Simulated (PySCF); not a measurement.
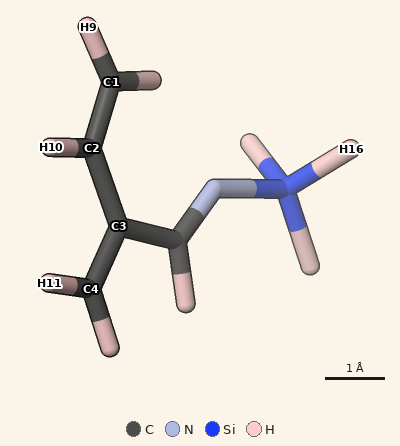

*The input geometry (stick view, seen at a tilt; atoms are numbered from 1 in the order of the input).*

Bond lengths as drawn: C–C 1.33 to 1.46 Å, C–H 1.07 to 1.10 Å, C–N 1.26 Å, H–Si 1.46 to 1.47 Å and N–Si 1.71 Å.

**Run report: C₅H₉NSi, NMR shielding calculation**

System: C₅H₉NSi.
Method: GIAO PBE0/pcSseg-1 NMR shielding, non-relativistic, gas phase (PySCF 2.14.0).

The geometry comes from this level: GFN2-xTB. Figures and captions count atoms from 1; the log counts them from 0 in places.

Input
```
{"job": {"kind": "nmr", "xc": "PBE0", "basis": "pcSseg-1"}, "charge": 0, "multiplicity": 1}
C     -1.643628     1.468905     0.001098
C     -1.862857     0.167867    -0.138786
C     -0.860282    -0.892353    -0.102905
C     -1.229235    -2.165808    -0.315385
C      0.555689    -0.634803     0.168922
N      1.030491     0.472108     0.525304
Si     2.602187     1.026326     0.929279
H     -0.657063     1.859577     0.171476
H     -2.455603     2.175525    -0.049176
H     -2.871852    -0.190425    -0.311422
H     -2.255130    -2.435101    -0.502689
H     -0.517948    -2.974730    -0.297858
H      1.186216    -1.529300     0.046183
H      3.696632     0.048978     0.854756
H      2.830634     2.109999    -0.024528
H      2.444151     1.502179     2.301803
```

The first line tells a small driver script what to run in PySCF; the rest is the geometry in Å.

Hardware: 1 CPU thread, shared host.

Command:
```bash
OMP_NUM_THREADS=1 python <driver script> task.json out
```

What the program printed
```
coarse grid: 13696 points
cycle   1  E = -539.5679444559  dE =  8.096e-01  |g| = 4.741e-01  |ddm| = 3.754e+00
cycle   2  E = -539.4776801611  dE =  9.026e-02  |g| = 7.847e-01  |ddm| = 1.470e+00
cycle   3  E = -539.6188054744  dE = -1.411e-01  |g| = 1.513e-01  |ddm| = 1.062e+00
cycle   4  E = -539.6244797567  dE = -5.674e-03  |g| = 3.210e-02  |ddm| = 1.641e-01
cycle   5  E = -539.6246991426  dE = -2.194e-04  |g| = 1.707e-02  |ddm| = 4.693e-02
cycle   6  E = -539.6247767552  dE = -7.761e-05  |g| = 2.434e-03  |ddm| = 1.601e-02
cycle   7  E = -539.6247781591  dE = -1.404e-06  |g| = 4.755e-04  |ddm| = 2.614e-03
final grid: 127312 points
cycle   8  E = -539.6651729239  dE = -3.193e-05  |g| = 6.564e-03  |ddm| = 3.967e-02
cycle   9  E = -539.6651707483  dE =  2.176e-06  |g| = 7.239e-03  |ddm| = 1.526e-02
cycle  10  E = -539.6651841023  dE = -1.335e-05  |g| = 1.385e-03  |ddm| = 8.761e-03
cycle  11  E = -539.6651845463  dE = -4.440e-07  |g| = 2.896e-04  |ddm| = 1.424e-03
cycle  12  E = -539.6651845623  dE = -1.599e-08  |g| = 1.390e-04  |ddm| = 3.776e-04
cycle  13  E = -539.6651845673  dE = -4.953e-09  |g| = 4.077e-05  |ddm| = 1.670e-04
cycle  14  E = -539.6651845676  dE = -3.738e-10  |g| = 8.396e-06  |ddm| = 4.783e-05
```

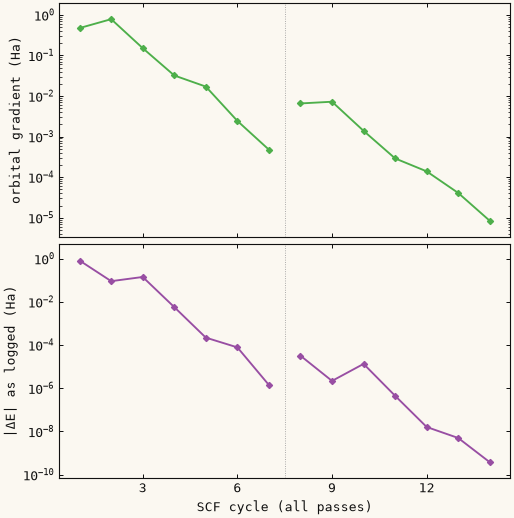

*Convergence of the self-consistent field: orbital gradient and size of the energy change against the SCF cycle. The dotted line marks the change from a coarse to the final integration grid.*

The first 7 cycles use a coarse grid, the final grid takes over at cycle 8, and the field converges after 14 cycles in all.

```
converged SCF energy = -539.6651845676

GIAO shielding tensors (ppm)
atom      isotropic    diamagn.    paramagn.     s11        s22        s33       span
  0 C       54.559     256.411    -201.851    -58.631     47.934    174.376    233.007
  1 C       46.842     252.133    -205.291    -64.691     64.319    140.898    205.588
  2 C       37.538     260.364    -222.826    -76.496     23.701    165.410    241.906
  3 C       44.201     252.257    -208.056    -59.973     42.892    149.684    209.657
  4 C        8.762     250.415    -241.653    -80.525      8.198     98.613    179.139
  5 N     -115.190     331.249    -446.439   -520.461    -99.933    274.824    795.285
  6 Si     408.338     880.493    -472.155    359.108    397.697    468.210    109.102
  7 H       23.636      33.094      -9.458     18.286     24.955     27.666      9.380
  8 H       25.865      28.822      -2.957     23.750     25.351     28.494      4.743
  9 H       25.081      31.081      -6.000     22.694     23.614     28.935      6.241
 10 H       25.526      30.373      -4.847     22.071     25.468     29.039      6.968
 11 H       25.964      31.425      -5.461     22.623     25.760     29.510      6.886
 12 H       22.711      32.140      -9.429     20.023     22.285     25.823      5.799
 13 H       26.770      28.897      -2.127     24.155     24.978     31.177      7.023
 14 H       26.517      29.403      -2.886     23.732     25.645     30.173      6.441
 15 H       26.561      29.117      -2.556     23.826     25.578     30.279      6.453
```

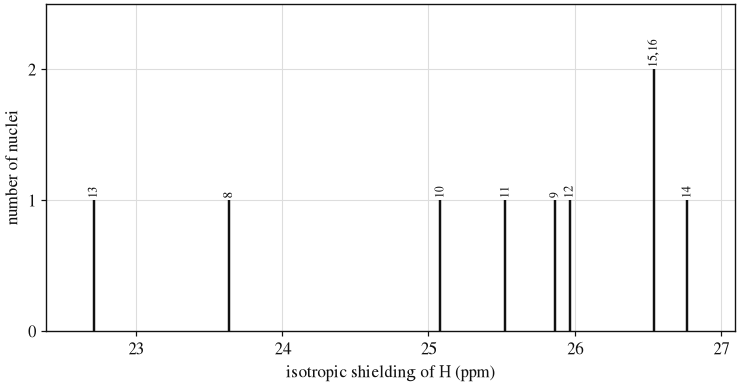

*Isotropic shieldings of the hydrogen nuclei in this fixed geometry, labelled by atom number; shielding grows to the right, so chemical shift grows to the left.*

The least shielded is H13 (22.7 ppm), the most shielded H14 (26.8 ppm).

Results in brief

| quantity | value |
| --- | --- |
| outcome | converged |
| total energy | −539.665185 hartree |
| HOMO | −6.86 eV |
| LUMO | −1.66 eV |
| dipole moment | 1.49 D |
| isotropic shielding, C | 8.8 to 54.6 ppm |
| isotropic shielding, N | −115.2 ppm |
| isotropic shielding, Si | 408.3 ppm |
| isotropic shielding, H | 22.7 to 26.8 ppm |
| wall time | 21 s |
| peak memory | 0.77 GiB |

Hardware used: one thread of Arm Neoverse V1. The machine was shared with other jobs.
